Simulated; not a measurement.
# What other settings do to the phonons of CdPbS3 (model cell, started as cubic perovskite with Pb in the octahedra)

Wanted: the effect of changed and faulty phonon settings on CdPbS3 (model cell, started as cubic perovskite with Pb in the octahedra).

Main program and level: unnamed code; DFT r2SCAN, scalar-relativistic, plane waves, PAW; PAW set soft_1.

The structure was built from a prototype and need not be the compound's stable phase.

### 1. The starting structure

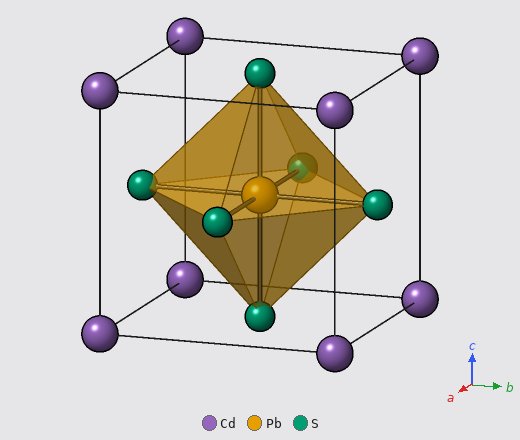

The starting structure, seen slightly off an axis (cadmium purple, lead orange, sulfur teal). Some periodic images of atoms are drawn too.

### 2. Linear response at the zone centre

The cell comes from relaxations at this level that are not shown. The zone centre comes first: it holds the modes that light can see, as far as symmetry allows. No field response is asked, since the mesh shows no gap.

Input file input.yaml:

```yaml
crystal:
  lattice:
    - [5.1126616353, 0.0, 0.0]
    - [0.0, 5.1126616353, 0.0]
    - [0.0, 0.0, 5.1126616353]
  atoms:
    - { symbol: Cd, position: [0.0, 0.0, 0.0] }
    - { symbol: Pb, position: [0.5, 0.5, 0.5] }
    - { symbol: S, position: [0.5, 0.5, 0.0] }
    - { symbol: S, position: [0.5, 0.0, 0.5] }
    - { symbol: S, position: [0.0, 0.5, 0.5] }
kpoints:
  mp_grid: { grid: [8, 8, 8] }
hamiltonian:
  xc: r2scan
  pseudopotentials: { kind: paw, paw: { folder: soft_1 } }
scf:
  occupations: { method: methfessel_paxton, width: 0.2 }
output:
  eigenvalues: true
phonons:
  method: dfpt
```

Command:

```
dft run input.yaml --threads 4 --pin off --max-ram 16384MiB --backend cpu --events-out ev --progress --plain --runs-dir out
```

Numbers of over 12 decimals in the logs are rounded to 6 here.

Output:

```text
Engine: dft, aarch64-unknown-linux-gnu
Pseudopotentials: kind: paw
Pseudopotential: Cd, paw, valence charge 20, recommended cutoff 500 eV (meta_gga), soft_1/Cd.paw
Pseudopotential: Pb, paw, valence charge 14, recommended cutoff 500 eV (meta_gga), soft_1/Pb.paw
Pseudopotential: S, paw, valence charge 6, recommended cutoff 500 eV (meta_gga), soft_1/S.paw
Functional definition: r2SCAN
  parameter k0 = 0.174
  parameter k1 = 0.065
  parameter a1 = 4.9479
  exchange = r2scan_x(k0 = k0, k1 = k1, a1 = a1)
  correlation = r2scan_c
Crystal: 5 atoms, lattice volume = 133.641 Å³
Basis set: ecut = 500 eV, 3407 PW (Γ), exchange–correlation on 200×200×200 points (125 copies of the dense FFT grid, shifted against one another)
Bands: 32, of which v1, the nominal top of the filled ones, is band 26 counted from 1 (25 counted from 0)
Symmetry: 48 space group operations
k-points: 170 of 512 (irreducible under 2 space group operations, time reversal used)
Non-local potential: Cd, projectors of the file, l = 0: 3, l = 1: 2, l = 2: 2, l = 3: 1
Non-local potential: Pb, projectors of the file, l = 0: 2, l = 1: 2, l = 2: 2, l = 3: 1
Non-local potential: S, projectors of the file, l = 0: 2, l = 1: 2, l = 2: 1
PAW form: soft (Blöchl's): semilocal exchange-correlation on the pseudo side does not see the compensation charge
PAW frozen core: Cd, regenerated for the run's functional (the file was generated under x = pbe(κ = 0.804, μ = 0.219515), c = pbe(β = 0.066725))
PAW frozen core: Pb, regenerated for the run's functional (the file was generated under x = pbe(κ = 0.804, μ = 0.219515), c = pbe(β = 0.066725))
PAW frozen core: S, regenerated for the run's functional (the file was generated under x = pbe(κ = 0.804, μ = 0.219515), c = pbe(β = 0.066725))
PAW one-centre angular grid: Cd, 590 points (default); XC on 160 Gauss nodes
PAW one-centre angular grid: Pb, 590 points (default); XC on 160 Gauss nodes
PAW one-centre angular grid: S, 302 points (default); XC on 160 Gauss nodes
Initial density: superposition of atomic densities (chi_scale 0.1, normalization cell, long waves kept (reshape's long-wave potential 0.05 eV rms))
Initial wavefunctions: pseudopotential atomic-orbital guess
Functional: x = r2scan, c = r2scan; τ floored in thin density (d = 2e-4 eV/Å³)
SCF iter   1: F=—  HF=-22907.274343 eV  |F-HF|=—  |Δ(HF+E_count)|=         —  Δρ=4.40e-2  dr2=3.33e0  dr2_τ=1.67e-2  ethr=3.10e-3  ⟨swp⟩=7.8  Hψ=25770  notcnv=0
preconditioner: auto → Kerker (q_TF=auto, 2.331 Å⁻¹)  [metal: Δε(μ)=0.055 eV  Ē_g=12.434 eV  σ=0.200 eV  W_gap=0.23  n_scr=26 (ndim 8)  ℏωp=21.3 eV  f_vac=0.008  D(μ)=4.05/eV (n_scr^D=26)]
SCF iter   2: F=—  HF=-22906.534260 eV  |F-HF|=—  |Δ(HF+E_count)|=   7.40e-1  S|Δr|=    0.00e0  Δρ=2.07e-2  dr2=8.65e-1  dr2_τ=3.09e-2  ethr=3.10e-3  ⟨swp⟩=2.9  Hψ=13404  notcnv=0  defer=143
SCF iter   3: F=—  HF=-22906.434226 eV  |F-HF|=—  |Δ(HF+E_count)|=   1.00e-1  S|Δr|=    0.00e0  Δρ=7.29e-3  dr2=1.20e-1  dr2_τ=1.23e-3  ethr=1.66e-3  ⟨swp⟩=2.6  Hψ=8755  notcnv=0  defer=133
SCF iter   4: F=—  HF=-22906.428859 eV  |F-HF|=—  |Δ(HF+E_count)|=   5.37e-3  S|Δr|=    0.00e0  Δρ=1.93e-3  dr2=7.17e-3  dr2_τ=2.69e-4  ethr=2.32e-4  ⟨swp⟩=2.1  Hψ=9496  notcnv=0  defer=129
SCF iter   5: F=—  HF=-22906.429358 eV  |F-HF|=—  |Δ(HF+E_count)|=   4.99e-4  S|Δr|=    0.00e0  Δρ=6.70e-4  dr2=1.21e-3  dr2_τ=7.88e-5  ethr=1.38e-5  ⟨swp⟩=2.1  Hψ=8559  notcnv=0  defer=129
SCF iter   6: F=—  HF=-22906.429446 eV  |F-HF|=—  |Δ(HF+E_count)|=   8.78e-5  S|Δr|=    0.00e0  Δρ=2.30e-4  dr2=1.22e-4  dr2_τ=3.61e-6  ethr=2.32e-6  ⟨swp⟩=2.3  Hψ=8478  notcnv=0  defer=129
SCF iter   7: F=—  HF=-22906.429479 eV  |F-HF|=—  |Δ(HF+E_count)|=   3.28e-5  S|Δr|=    0.00e0  Δρ=5.89e-5  dr2=4.89e-6  dr2_τ=3.67e-7  ethr=2.34e-7  ⟨swp⟩=2.0  Hψ=8039  notcnv=0  defer=129
SCF iter   8: F=—  HF=-22906.429496 eV  |F-HF|=—  |Δ(HF+E_count)|=   1.68e-5  S|Δr|=    0.00e0  Δρ=1.79e-5  dr2=7.53e-7  dr2_τ=4.12e-8  ethr=9.40e-9  ⟨swp⟩=2.3  Hψ=9838  notcnv=0  defer=129
SCF iter   9: F=—  HF=-22906.429496 eV  |F-HF|=—  |Δ(HF+E_count)|=   8.75e-8  S|Δr|=    0.00e0  Δρ=6.07e-6  dr2=6.65e-8  dr2_τ=1.15e-9  ethr=1.45e-9  ⟨swp⟩=2.0  Hψ=8991  notcnv=0  defer=129
SCF iter  10: F=—  HF=-22906.429496 eV  |F-HF|=—  |Δ(HF+E_count)|=   1.65e-8  S|Δr|=    0.00e0  Δρ=1.97e-6  dr2=6.21e-9  dr2_τ=2.60e-10  ethr=1.28e-10  ⟨swp⟩=2.0  Hψ=8987  notcnv=0  defer=129
SCF iter  11: F=—  HF=-22906.429496 eV  |F-HF|=—  |Δ(HF+E_count)|=  7.89e-10  S|Δr|=    0.00e0  Δρ=5.61e-7  dr2=4.15e-10  dr2_τ=1.49e-11  ethr=1.19e-11  ⟨swp⟩=2.7  Hψ=10434  notcnv=0  defer=129
SCF iter  12: F=—  HF=-22906.429496 eV  |F-HF|=—  |Δ(HF+E_count)|=  5.09e-11  S|Δr|=    0.00e0  Δρ=2.06e-7  dr2=7.35e-11  dr2_τ=3.99e-12  ethr=1.00e-12  ⟨swp⟩=2.2  Hψ=9347  notcnv=0  defer=129
SCF iter  13: F=-22906.429496 eV  HF=-22906.429496 eV  |F-HF|=3.64e-12  |Δ(HF+E_count)|=  1.09e-11  S|Δr|=    0.00e0  Δρ=6.01e-8  dr2=5.94e-12  dr2_τ=3.06e-13  ethr=1.00e-12  ⟨swp⟩=13.6  Hψ=35399  notcnv=0
SCF 1 converged in 13 iterations: F = -22906.429496 eV  dr2 = 5.94e-12
  greatest PAW one-centre occupation: 1.002 electrons in one spin orbital (limit 2), on the Cd atom at site 0 (counted from 0), in its partial waves of l = 0
DFPT response loops at Γ: preconditioner auto → Kerker (q_TF=auto, 2.331 Å⁻¹) (partly filled bands, converged f_vac=0.008); β = 1.00, the filter's whole step (`scf.mixing.beta` (0.50) is not read by the response loops under this deck's `scf.mixing.preconditioner`; to damp them name `kerker` or `kerker_dos`, under which they read `scf.mixing.beta`, and type it under 1.00, their step now; both keys bind the ground state too); Broyden in place of MSR1
SCF converged after 13 iterations
Stability not checked: this state was not tested for a lower state beside it, because cold or Methfessel-Paxton smearing, or corrected tetrahedra, fill the levels in a way that the test cannot read (fill_not_monotonic; see scf.lower_state_search)
Free energy (F): -22906.429496 eV
Harris-Foulkes:  -22906.429496 eV  (|F-HF|=3.64e-12)
Internal energy: -22906.435358 eV  (E = F + TS)
E sigma→0 (E₀):  -22906.430961 eV
Entropy (-TS):   0.005862 eV (1.172 meV/atom)
Fermi energy:    5.711209 eV
--- Per-component energies (eV) ---
  E_band       = -683.036858
  E_kinetic    = 1046.319480
  E_local      = -5660.618806  (includes V_loc(G=0)·N_el)
  E_nonlocal   = 536.563239
  E_hartree    = 2442.203779
  E_xc         = -585.414136
  E_vxc        = -623.097440  (∫ρ·V_xc dr)
  E_paw        = -16404.344188  (= ΣΔE_a)
  E_vpaw       = -904.499707  (= ΣTr[D̂ρ^β])
  E_aug_tail   = 0.000009  (compensation charges beyond the density's cutoff)
  E_vtau       = 37.888750  (kinetic-family band-sum trace: ∫τ·v_τ [+ j·A + Jᵃ·Aᵃ] dr)
  E_ewald      = -4281.215972
  E_core_change = 0.071237  (= ΣΔE_core)
  E_smearing   = 0.005862  (= −TS)
  E_closure    = 0.000000  (closes the sum)
  Σ components = -22906.429496   (vs F -22906.429496, Δ=0.00e0)
--- Band table (eV; the first three rows and the last of 170) ---
  k-point 0: bands = [... 22 lower, 4.8863, 4.8863, 4.9282, 4.9282, 4.9282, 4.9473, 12.6068, 12.6068, ... 2 higher]
  k-point 1: bands = [... 22 lower, 4.8268, 4.8268, 4.8865, 4.9296, 4.9296, 5.7354, 11.7528, 12.1958, ... 2 higher]
  k-point 2: bands = [... 22 lower, 4.6436, 4.6436, 4.7898, 4.9706, 4.9706, 6.5877, 10.7716, 11.7754, ... 2 higher]
  k-point 169: bands = [... 22 lower, 5.3421, 5.3421, 5.9945, 5.9945, 5.9945, 9.5207, 9.5207, 9.5207, ... 2 higher]
--- Phonons (Γ-DFPT): 4 representative perturbations + reference, on 170 of 512 k-points (Σ response iterations 32) ---
  k mesh reduced under 2 symmetry operations, with k and −k counted as one. Each operation leaves every solved perturbation unchanged. A smaller set is not considered because the functional reads the kinetic-energy density
  ASR residual: 7.081e-4 → 0.000e0 eV/Å²; symmetrization residual: 2.630e-5 eV/Å²
  ASR residual per site (eV/Å²): 1.86e-5 5.76e-5 7.08e-4 7.08e-4 7.08e-4
  Γ frequencies (cm⁻¹): -192.13 -192.13 -192.13 -131.72 -131.72 -131.72 -8.89 -8.89 -8.89 0.00 0.00 0.00 343.61 343.61 343.61
  non-analytic LO–TO correction: not included (Born effective charges unavailable; polar crystals: no LO–TO splitting at Γ)
```

The job ended after 7.5 min (4 threads of Arm Neoverse V1, shared host; peak memory 4.1 GiB).

Reading the cycles: dr2 is the Hartree energy of the density residual (eV), the measure of convergence; HF is the Harris–Foulkes estimate of the energy, which meets the free energy F at convergence.

Numbers from this step:

```
volume per atom                                         : 26.73 Å³
gap on the k-mesh                                       : 0 eV
sum-rule residual before enforcement                    : 7.08e-4 eV/Å²
point group                                             : m-3m
highest optical mode at the zone centre (no LO-TO term) : 343.6 cm⁻¹
lowest optical zone-centre mode                         : -192.1 cm⁻¹
```

Patterns of degenerate modes are one choice out of their space. The modes at Γ (shares of kinetic energy by element, %) (negative means imaginary):

```csv
mode,frequency (cm⁻¹),symmetry,Cd %,Pb %,S %
1,-192.1,T2u,0,0,100
2,-192.1,T2u,0,0,100
3,-192.1,T2u,0,0,100
4,-131.7,T1u,31,1,68
5,-131.7,T1u,31,1,68
6,-131.7,T1u,31,1,68
7,-8.9,T1u,42,42,17
8,-8.9,T1u,42,42,17
9,-8.9,T1u,42,42,17
10,0.0,acoustic,27,50,23
11,0.0,acoustic,27,50,23
12,0.0,acoustic,27,50,23
13,343.6,T1u,0,8,92
14,343.6,T1u,0,8,92
15,343.6,T1u,0,8,92
```

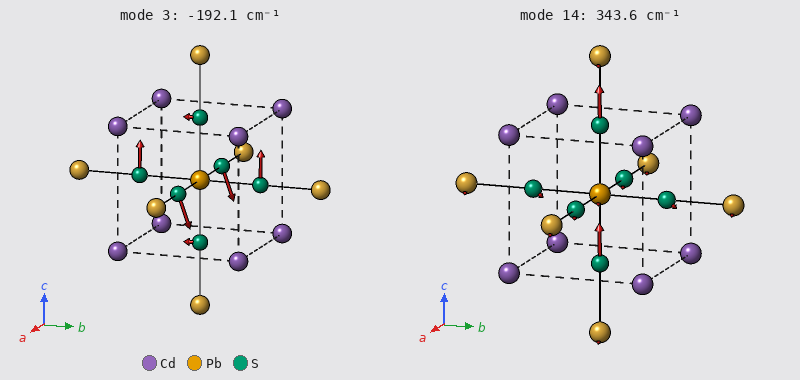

Displacement patterns of modes 3 and 14 at Γ; arrows are exaggerated. Some periodic images of atoms are drawn too.

Before it was imposed, the acoustic sum rule was missed by 7.1e-4 eV/Å². Small misses are needed for a sound result but don't prove that mesh and cutoff are converged. The lowest optical mode is imaginary, 192.1i cm⁻¹, so the energy falls along it.

### 3. Response at finite wavevector

Stability and thermal properties need the whole zone. Linear response on a 2×2×2 q mesh gives force constants as far as a supercell of that size would.

input.yaml, as its differences from that of step 2:

```diff
@@ -22 +22,8 @@
   method: dfpt
+  qmesh: [2, 2, 2]
+  temperatures: { t_max: 1000, t_step: 50 }
+  qpath:
+    path:
+      - [[0.0, 0.0, 0.0], [0.0, 0.5, 0.0], [0.5, 0.5, 0.0], [0.0, 0.0, 0.0], [0.5, 0.5, 0.5], [0.0, 0.5, 0.0]]
+      - [[0.5, 0.5, 0.5], [0.5, 0.5, 0.0]]
+    npoints: 10
```

Output:

```text
[...]
Crystal: 5 atoms, lattice volume = 133.641 Å³
Basis set: ecut = 500 eV, 3407 PW (Γ), exchange–correlation on 200×200×200 points (125 copies of the dense FFT grid, shifted against one another)
Bands: 32, of which v1, the nominal top of the filled ones, is band 26 counted from 1 (25 counted from 0)
[... 1 set-up line as in the run before ...]
k-points: 170 of 512 (irreducible under 2 space group operations, time reversal used)
[...]
SCF iter   1: F=—  HF=-22907.274343 eV  |F-HF|=—  |Δ(HF+E_count)|=         —  Δρ=4.40e-2  dr2=3.33e0  dr2_τ=1.67e-2  ethr=3.10e-3  ⟨swp⟩=7.8  Hψ=25770  notcnv=0
[...]
SCF iter  13: F=-22906.429496 eV  HF=-22906.429496 eV  |F-HF|=3.64e-12  |Δ(HF+E_count)|=  1.09e-11  S|Δr|=    0.00e0  Δρ=6.01e-8  dr2=5.94e-12  dr2_τ=3.06e-13  ethr=1.00e-12  ⟨swp⟩=13.6  Hψ=35399  notcnv=0
SCF 1 converged in 13 iterations: F = -22906.429496 eV  dr2 = 5.94e-12
[...]
Basis set: ecut = 500 eV, 3407 PW (Γ), exchange–correlation on 160×160×160 points (64 copies of the dense FFT grid, shifted against one another)
k-points: 35 of 512
[...]
iter 1 solved again at ethr=2.31e-7 eV; its pass at ethr=3.10e-3 eV (dr2=1.20e-4 eV) is discarded
SCF iter   1: F=—  HF=-22906.429489 eV  |F-HF|=—  |Δ(HF+E_count)|=         —  Δρ=5.25e-7  dr2=2.87e-10  dr2_τ=5.15e-11  ethr=2.31e-7  ⟨swp⟩=4.0  Hψ=9044  notcnv=0
eigensolver tolerance schedule: the retry pair's looser diagonalisation over-reported the residual by 418275.59 of it (diagonalisation noise at an unbounded share of the residual, at the tolerance the schedule requests for it); recorded, not acted on — ethr = c·dr2/N_el stays at c = 1.0e-1
[...]
SCF iter   2: F=—  HF=-22906.429491 eV  |F-HF|=—  |Δ(HF+E_count)|=   2.02e-6  S|Δr|=    0.00e0  Δρ=2.40e-7  dr2=5.62e-11  dr2_τ=3.10e-11  ethr=1.00e-12  ⟨swp⟩=5.1  Hψ=3960  notcnv=0
[...]
SCF iter   4: F=-22906.429491 eV  HF=-22906.429491 eV  |F-HF|=0.00e0  |Δ(HF+E_count)|=  3.64e-12  S|Δr|=    0.00e0  Δρ=5.27e-8  dr2=3.04e-12  dr2_τ=4.14e-13  ethr=1.00e-12  ⟨swp⟩=5.1  Hψ=4068  notcnv=0
SCF 2 converged in 4 iterations: F = -22906.429491 eV  dr2 = 3.04e-12
phonons: the bands overlap, so this run is a metal and interpolates without the dipole-dipole term. If the crystal is really an insulator or semiconductor, its LO-TO splitting is missing
[...]
NSCF: frozen V_eff on 35 k-points
WARN: eigensolver did not converge (k=16): 1 band(s) unlocked after 2 eigensolves, warm-restarted (20 sweeps on the last) at ethr=1.97e-12 eV (storage-precision floor; scheduled 1.00e-12 eV) (lowest unlocked band 31, counted from 0; max residual 3.74e-5 eV among the unlocked bands, 3.74e-5 eV over every band; other slots of this pass that fall short are told together in one closing line; warning suppressed until the next SCF loop or pass starts)
[...]
SCF converged after 13 iterations
[...]
Free energy (F): -22906.429496 eV
[...]
Internal energy: -22906.435358 eV  (E = F + TS)
E sigma→0 (E₀):  -22906.430961 eV
Entropy (-TS):   0.005862 eV (1.172 meV/atom)
Fermi energy:    5.711209 eV
[...]
--- Band table (eV; the first three rows and the last of 170) ---
  k-point 0: bands = [... 22 lower, 4.8863, 4.8863, 4.9282, 4.9282, 4.9282, 4.9473, 12.6068, 12.6068, ... 2 higher]
  k-point 1: bands = [... 22 lower, 4.8268, 4.8268, 4.8865, 4.9296, 4.9296, 5.7354, 11.7528, 12.1958, ... 2 higher]
  k-point 2: bands = [... 22 lower, 4.6436, 4.6436, 4.7898, 4.9706, 4.9706, 6.5877, 10.7716, 11.7754, ... 2 higher]
  k-point 169: bands = [... 22 lower, 5.3421, 5.3421, 5.9945, 5.9945, 5.9945, 9.5207, 9.5207, 9.5207, ... 2 higher]
[...]
ASR residual: 7.081e-4 → 0.000e0 eV/Å²; symmetrization residual: 2.630e-5 eV/Å²
  ASR residual per site (eV/Å²): 1.86e-5 5.76e-5 7.08e-4 7.08e-4 7.08e-4
[...]
--- Phonons (arbitrary-q DFPT): 4 irreducible q on the 2×2×2 mesh ---
  q = [0.0000, 0.0000, 0.0000] (star 1, of the zone-centre solve; hermiticity 4.21e-6, symmetrization 1.83e-7): -192.13 -192.13 -192.13 -131.72 -131.72 -131.72 -8.89 -8.89 -8.89 0.00 0.00 0.00 343.61 343.61 343.61
  q = [0.0000, 0.0000, -0.5000] (star 3, 9 solved perturbations in 975 linear systems a pass and spin channel, the states on 125 of 512 k-point pairs; hermiticity 4.92e-6, symmetrization 2.19e-12): -201.78 -157.48 -141.33 -141.33 -134.66 -134.66 -60.24 -46.82 -46.82 27.55 27.55 125.42 303.66 345.57 345.57
[...]
sum rule: each row above includes the acoustic sum rule's correction from the zone centre's row sums; it moved no ω² by more than (2.45 cm⁻¹)²
  mesh force constants: q→R imaginary residual 4.49e-18; ASR residual 7.081e-4 → 0.000e0 eV/Å²; symmetrization residual 1.954e-14 eV/Å²
  interpolated dispersion: 62 rows × 15 modes
  density of states and harmonic sums: on the 12×12×12 q-mesh, interpolated from the force constants of a 2×2×2 supercell (no non-analytic term)
  largest difference from the sums on the solved wave vectors: F 1.38e-1 eV, S 1.89e-4 and C_V 5.22e-5 eV/K
  zero-point energy: 0.077723 eV/cell   skipped modes (ω ≤ 0): 700, of them read as no rigid motion or as one in doubt: 697 (8.405e0 modes/cell left out, lowest -201.78 cm⁻¹)   left out of the sums: 5.60e-1 of the cell's modes: C_V's classical limit lies that fraction below 3 k_B per atom; for a crystal, a wire or a layer, F and S can be off by more, and a phonons.interpolated_qmesh denser along its periods is the remedy for the sampling
```

The job ended after 34 min (4 threads; peak memory 4.1 GiB).

Numbers from this step:

- lowest frequency on the path: -201.8 cm⁻¹
- highest frequency on the path or at a solved wavevector: 360.6 cm⁻¹
- lowest mode on the q mesh (acoustic modes at Γ apart): -201.8 cm⁻¹

Frequencies (cm⁻¹) solved at each irreducible wavevector; negative means imaginary. Frequencies by wavevector, by row:

```csv
q in reciprocal lattice units,star,mode 1,mode 2,mode 3,mode 4,mode 13,mode 14,mode 15
0 0 0,1,-192.1,-192.1,-192.1,-131.7,343.6,343.6,343.6
0 0 -0.5,3,-201.8,-157.5,-141.3,-141.3,303.7,345.6,345.6
0 -0.5 -0.5,3,-192.2,-168.1,-168.1,-127.1,286.5,328.4,346
-0.5 -0.5 -0.5,1,-195,-195,-195,-113.9,287.1,287.1,360.6
```

Symmetry leaves 4 wavevectors to solve. The lowest mode among them, the acoustic zeros apart, lies at q = (0, 0, -0.5) and is imaginary, 201.8i cm⁻¹, so the energy falls along it.

### 4. Test: a path without a q mesh

The change under test: a path without a q mesh. Against the base run the input also has a cap on SCF iterations.

This step: DFT r2SCAN, scalar-relativistic, plane waves, PAW.

input.yaml, the sections that differ from step 3:

```yaml
scf:
  occupations: { method: methfessel_paxton, width: 0.2 }
  max_iter: 80
phonons:
  method: dfpt
  qpath: { path: [[0, 0, 0], [0.5, 0, 0]], npoints: 10 }
# crystal, kpoints, hamiltonian, output: as in step 3
```

Output:

```text
Error: invalid value for `phonons.qpath`: set with method: dfpt but no qmesh — the dispersion is interpolated from the force constants that qmesh's solves give; without qmesh the run has at most the zone centre's force constants, and it interpolates nothing from them; set qmesh ([4, 4, 4], say), the mesh of wave vectors that is solved, alongside qpath
```

Elapsed: 0.02 s, on 4 threads; peak memory 0.031 GiB.

The program refused the input before any cycle.

The program's message: “Error: invalid value for `phonons.qpath`: set with method: dfpt but no qmesh — the dispersion is interpolated from the force constants that qmesh's solves give; without qmesh the run has at most the z …”

The fault put into the input: a path without a q mesh.

### 5. Results

| Property | Result |
| --- | --- |
| highest optical mode at the zone centre (no LO-TO term), base | 344 cm⁻¹ |
| lowest optical zone-centre mode, base | -192 cm⁻¹ |

With a path without a q mesh the run was refused at the start: a path without a q mesh. The base run itself has imaginary modes: it ran to its end, but the structure is not a minimum. With no gap, or one that is small against the smearing, the frequencies hang on the k mesh and the smearing, most of all near Kohn anomalies. Spin-orbit coupling is left out, which can matter for the heavy elements here. A phonon run warned that its eigensolver left some bands unconverged in a pass. The starting cell was built on a prototype and not taken from a measurement, so the phase need not exist. These are harmonic frequencies at zero temperature: anharmonic shifts, linewidths and thermal expansion are left out.

[Logs are printed without paths, hosts, clocks, repeated set-up lines and the standing remarks that a program may print on its own settings, such as how far it seeks lower states.]

[Hosts, paths, dates, database ids (printed as entryN), source tags and the programs' standing remarks are cut or masked in the printed files.]
